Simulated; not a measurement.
## Single-point calculation, with input and output: La₇InGa₇O₂₄ (charge +1) (part 1 of 2)

System: La₇InGa₇O₂₄ (defect cell, 39 atoms in the cell, total charge +1).
Method: DFT, HSE06, PAW, plane waves (unnamed code).

Figures and captions count atoms from 1; the log counts them from 0 in places.

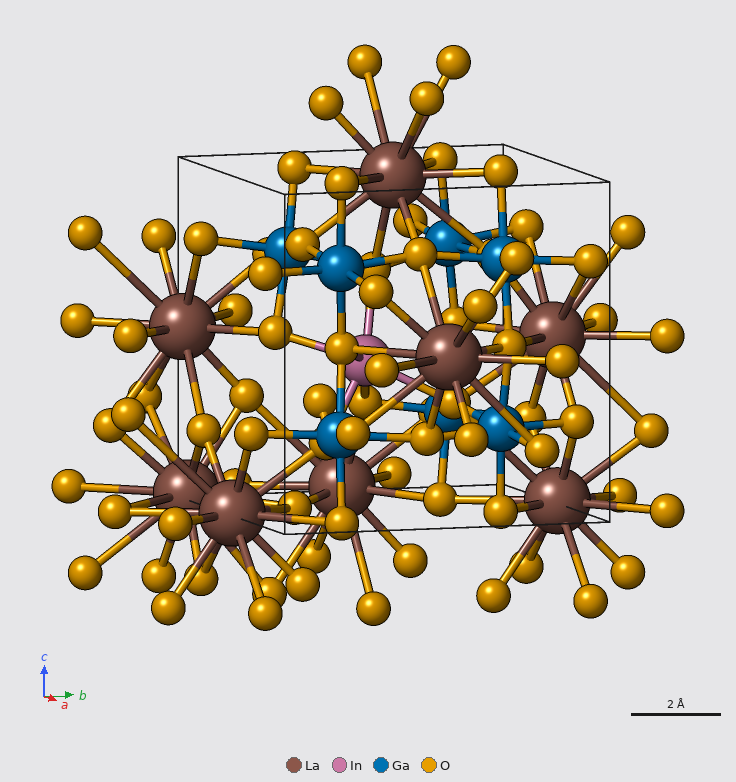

Figure 1. The input geometry (ball-and-stick view of the cell of the calculation, seen slightly off an axis; bonded neighbours outside the cell are drawn too).

**Input file**
```yaml
crystal:
  lattice:
    - [7.729308, 0.000000, 0.000000]
    - [0.000000, 7.729308, 0.000000]
    - [0.000000, 0.000000, 7.729308]
  atoms:
    - { symbol: La, position: [0.013857, 0.020547, 0.011904] }
    - { symbol: La, position: [0.009793, 0.010117, 0.501152] }
    - { symbol: La, position: [0.007722, 0.500814, 0.013995] }
    - { symbol: La, position: [0.988930, 0.508958, 0.502231] }
    - { symbol: La, position: [0.496000, 0.003296, 0.006703] }
    - { symbol: La, position: [0.494185, 0.989557, 0.495079] }
    - { symbol: La, position: [0.504535, 0.495487, 0.984002] }
    - { symbol: In, position: [0.432281, 0.433973, 0.433344] }
    - { symbol: Ga, position: [0.253676, 0.253934, 0.744341] }
    - { symbol: Ga, position: [0.253578, 0.744686, 0.252500] }
    - { symbol: Ga, position: [0.257474, 0.744787, 0.747976] }
    - { symbol: Ga, position: [0.742867, 0.252945, 0.254018] }
    - { symbol: Ga, position: [0.749373, 0.253951, 0.746109] }
    - { symbol: Ga, position: [0.744800, 0.748025, 0.257210] }
    - { symbol: Ga, position: [0.754981, 0.755091, 0.754355] }
    - { symbol: O, position: [0.219474, 0.286225, 0.981994] }
    - { symbol: O, position: [0.281920, 0.206070, 0.506679] }
    - { symbol: O, position: [0.288580, 0.711542, 0.998118] }
    - { symbol: O, position: [0.215612, 0.782708, 0.505000] }
    - { symbol: O, position: [0.793277, 0.243420, 0.001174] }
    - { symbol: O, position: [0.679637, 0.280846, 0.501562] }
    - { symbol: O, position: [0.706657, 0.759974, 0.007182] }
    - { symbol: O, position: [0.799966, 0.756336, 0.504690] }
    - { symbol: O, position: [0.981319, 0.216409, 0.287534] }
    - { symbol: O, position: [0.999146, 0.281169, 0.703186] }
    - { symbol: O, position: [0.998790, 0.791584, 0.217008] }
    - { symbol: O, position: [0.007721, 0.711504, 0.787116] }
    - { symbol: O, position: [0.507067, 0.288522, 0.203819] }
    - { symbol: O, position: [0.504956, 0.217467, 0.789978] }
    - { symbol: O, position: [0.500737, 0.682779, 0.308785] }
    - { symbol: O, position: [0.506174, 0.803975, 0.735992] }
    - { symbol: O, position: [0.294139, 0.982423, 0.227968] }
    - { symbol: O, position: [0.218924, 0.998506, 0.782819] }
    - { symbol: O, position: [0.200057, 0.508442, 0.282723] }
    - { symbol: O, position: [0.307268, 0.500080, 0.686715] }
    - { symbol: O, position: [0.696736, 0.996737, 0.261974] }
    - { symbol: O, position: [0.801349, 0.005677, 0.745040] }
    - { symbol: O, position: [0.796699, 0.503811, 0.241057] }
    - { symbol: O, position: [0.735072, 0.503483, 0.776356] }
  symmetry: { detect: false }
kpoints:
  mp_grid: { grid: [1, 1, 1], shift: [0.25, 0.25, 0.25] }
hamiltonian:
  xc: hse06
total_charge: 1
scf:
  occupations: { method: fermi_dirac, width: 0.01 }
output:
  forces: true
  eigenvalues: true
  populations: true
  charged_corrections: { epsilon: 27 }
  eigenstates: { kpoints: [[0.25, 0.25, 0.25]], e_range: [-6.0, 6.0], localisation: true }
```

Hardware: 8 threads of Intel Xeon, 14 GiB of memory available, shared host.

Launched with:
```bash
dft run in.yaml --threads 8 --pin off --max-ram 13300MiB --runs-dir r --events-out ev --progress --plain
```

**Log**
```
La: projections on atomic orbitals take those of the free atom [Kr 4d10] 4f0 5s2 5p6 5d1 6s2, of charge +0.00 (hamiltonian.pseudopotentials.projection_atoms); the dataset's partial waves leave at most 1.9e-5 of an orbital's norm unspanned inside its sphere
Pseudopotentials: kind: paw
Functional definition: HSE06
  parameter a = 0.25
  parameter omega = 0.11/bohr
  exchange = pbe_x - a*pbe_x_sr(omega) + a*exact_x_sr(omega)
  correlation = pbe_c
Crystal: 39 atoms, lattice volume = 461.766 Å³
Basis set: ecut = 420 eV, 9045 PW (Γ), exchange–correlation on 108×108×108 points (8 copies of the dense FFT grid, shifted against one another)
Bands: 201, of which v1, the nominal top of the filled ones, is band 162 counted from 1 (161 counted from 0)
Symmetry: 1 space group operations
k-points: 1
Non-local potential: La, projectors of the file, l = 0: 3, l = 1: 2, l = 2: 2, l = 3: 3
Non-local potential: In, projectors of the file, l = 0: 2, l = 1: 2, l = 2: 2, l = 3: 2
Non-local potential: Ga, projectors of the file, l = 0: 2, l = 1: 2, l = 2: 3, l = 3: 1
Non-local potential: O, projectors of the file, l = 0: 2, l = 1: 2, l = 2: 1
PAW form: soft (Blöchl's): semilocal exchange-correlation on the pseudo side does not see the compensation charge
PAW frozen core: La, regenerated for the run's functional, and the local potential with it (the file was generated under x = pbe(κ = 0.804, μ = 0.2195149727645171), c = pbe(β = 0.06672455060314922))
PAW frozen core: In, regenerated for the run's functional, and the local potential with it (the file was generated under x = pbe(κ = 0.804, μ = 0.2195149727645171), c = pbe(β = 0.06672455060314922))
PAW frozen core: Ga, regenerated for the run's functional, and the local potential with it (the file was generated under x = pbe(κ = 0.804, μ = 0.2195149727645171), c = pbe(β = 0.06672455060314922))
PAW frozen core: O, regenerated for the run's functional, and the local potential with it (the file was generated under x = pbe(κ = 0.804, μ = 0.2195149727645171), c = pbe(β = 0.06672455060314922))
PAW one-centre angular grid: La, 590 points (default); XC on 64 Gauss nodes
PAW one-centre angular grid: In, 590 points (default); XC on 64 Gauss nodes
PAW one-centre angular grid: Ga, 590 points (default); XC on 64 Gauss nodes
PAW one-centre angular grid: O, 110 points (default); XC on 96 Gauss nodes
Initial density: superposition of atomic densities (neutral atoms scaled as one to the charged cell's electrons: chi_scale 0, normalization atom), corrected by the library's trained network
Initial wavefunctions: pseudopotential atomic-orbital guess
Functional: x = pbe(κ = 0.804, μ = 0.2195149727645171), c = pbe(β = 0.06672455060314922), warm-up for x = pbe(κ = 0.804, μ = 0.2195149727645171) + 0.25 (exact − pbe) at short range (hse, ω = 0.20786987370883472 Å⁻¹), c = pbe(β = 0.06672455060314922); HSE06 as pw.x's `hse` composes it (authors' and Libxc's form: `xc: wpbeh`)
SCF iter   1: F=—  HF=-89490.988695 eV  |F-HF|=—  |Δ(HF+E_count)|=         —  Δρ=2.29e-2  dr2=3.36e0  ethr=1.77e-3  ⟨swp⟩=5.0  Hψ=895  notcnv=0
preconditioner: auto → none  [insulator: Δε(μ)=0.166 eV  Ē_g=14.456 eV  σ=0.010 eV  W_gap=1.00  n_scr=146 (ndim 8)  ℏωp=31.1 eV  f_vac=0.008  D(μ)=0.11/eV (n_scr^D=0)]
SCF iter   2: F=—  HF=-89490.629310 eV  |F-HF|=—  |Δ(HF+E_count)|=   3.59e-1  Δρ=1.04e-2  dr2=5.98e-1  ethr=1.04e-3  ⟨swp⟩=5.0  Hψ=406  notcnv=0
SCF iter   3: F=—  HF=-89490.612011 eV  |F-HF|=—  |Δ(HF+E_count)|=   1.73e-2  Δρ=5.03e-3  dr2=7.46e-2  ethr=1.84e-4  ⟨swp⟩=4.0  Hψ=497  notcnv=0  defer=36
SCF iter   4: F=—  HF=-89490.612096 eV  |F-HF|=—  |Δ(HF+E_count)|=   8.50e-5  Δρ=2.24e-3  dr2=2.86e-2  ethr=2.30e-5  ⟨swp⟩=4.0  Hψ=537  notcnv=0  defer=37
SCF iter   5: F=—  HF=-89490.611614 eV  |F-HF|=—  |Δ(HF+E_count)|=   4.82e-4  Δρ=8.21e-4  dr2=3.88e-3  ethr=8.81e-6  ⟨swp⟩=4.0  Hψ=475  notcnv=0  defer=36
iter 6 solved again at ethr=1.14e-7 eV; its pass at ethr=1.20e-6 eV (dr2=3.68e-4 eV) is discarded
SCF iter   6: F=—  HF=-89490.611816 eV  |F-HF|=—  |Δ(HF+E_count)|=   2.01e-4  Δρ=2.70e-4  dr2=3.65e-4  ethr=1.14e-7  ⟨swp⟩=4.0  Hψ=1012  notcnv=0  defer=36
SCF iter   7: F=—  HF=-89490.611823 eV  |F-HF|=—  |Δ(HF+E_count)|=   7.56e-6  Δρ=9.38e-5  dr2=2.09e-5  ethr=1.13e-7  ⟨swp⟩=4.0  Hψ=472  notcnv=0  defer=35
SCF iter   8: F=—  HF=-89490.611828 eV  |F-HF|=—  |Δ(HF+E_count)|=   5.18e-6  Δρ=3.59e-5  dr2=5.38e-6  ethr=6.46e-9  ⟨swp⟩=12.0  Hψ=716  notcnv=0
SCF iter   9: F=—  HF=-89490.611828 eV  |F-HF|=—  |Δ(HF+E_count)|=   3.09e-8  Δρ=1.23e-5  dr2=5.78e-7  ethr=1.66e-9  ⟨swp⟩=3.0  Hψ=371  notcnv=0
SCF iter  10: F=—  HF=-89490.611828 eV  |F-HF|=—  |Δ(HF+E_count)|=   3.13e-8  Δρ=4.55e-6  dr2=9.46e-8  ethr=1.78e-10  ⟨swp⟩=4.0  Hψ=518  notcnv=0
SCF iter  11: F=—  HF=-89490.611828 eV  |F-HF|=—  |Δ(HF+E_count)|=   1.53e-8  Δρ=1.69e-6  dr2=1.39e-8  ethr=2.92e-11  ⟨swp⟩=3.0  Hψ=463  notcnv=0
SCF iter  12: F=—  HF=-89490.611828 eV  |F-HF|=—  |Δ(HF+E_count)|=  8.73e-10  Δρ=7.08e-7  dr2=1.79e-9  ethr=4.28e-12  ⟨swp⟩=3.0  Hψ=484  notcnv=0
SCF iter  13: F=-89490.611828 eV  HF=-89490.611828 eV  |F-HF|=4.07e-10  |Δ(HF+E_count)|=  3.20e-10  Δρ=2.70e-7  dr2=4.60e-10  ethr=1.56e-12 (applied; sched 1.00e-12)  ⟨swp⟩=2.0  Hψ=365  notcnv=0
SCF 1 converged in 13 iterations: F = -89490.611828 eV  dr2 = 4.60e-10
  greatest PAW one-centre occupation: 0.998 electrons in one spin orbital (limit 2), on the Ga atom at site 10 (counted from 0), in its partial waves of l = 2
Initial density: handed on by an earlier stage of this run
Initial wavefunctions: those handed on with the density
Functional: x = pbe(κ = 0.804, μ = 0.2195149727645171) + 0.25 (exact − pbe) at short range (hse, ω = 0.20786987370883472 Å⁻¹), c = pbe(β = 0.06672455060314922); HSE06 as pw.x's `hse` composes it (authors' and Libxc's form: `xc: wpbeh`)
Exchange kernel: α = 0.2500, screened, ω = 0.2079 Å⁻¹, Wigner–Seitz truncation, v(0) = 756.4176 eV·Å³, q-mesh 1×1×1, nearest image of the exchange supercell L = 7.73 Å, pair-density grid 40×40×40, without the augmentation charges, whose exchange is taken in its separable form (sized by the pseudopotential files, 54×54×54 at the most)
Frozen-core exchange: fock
iter 1 solved again at ethr=9.67e-5 eV; its pass at ethr=1.00e-1 eV (dr2=3.13e-1 eV) is discarded
```

Time and hardware: the HSE06 single point behind this (39 atoms in its input) took 2 min of wall time on 8 threads of Intel Xeon Platinum 8488C. The machine was shared, so the time is rough. The unnamed code was a development build.
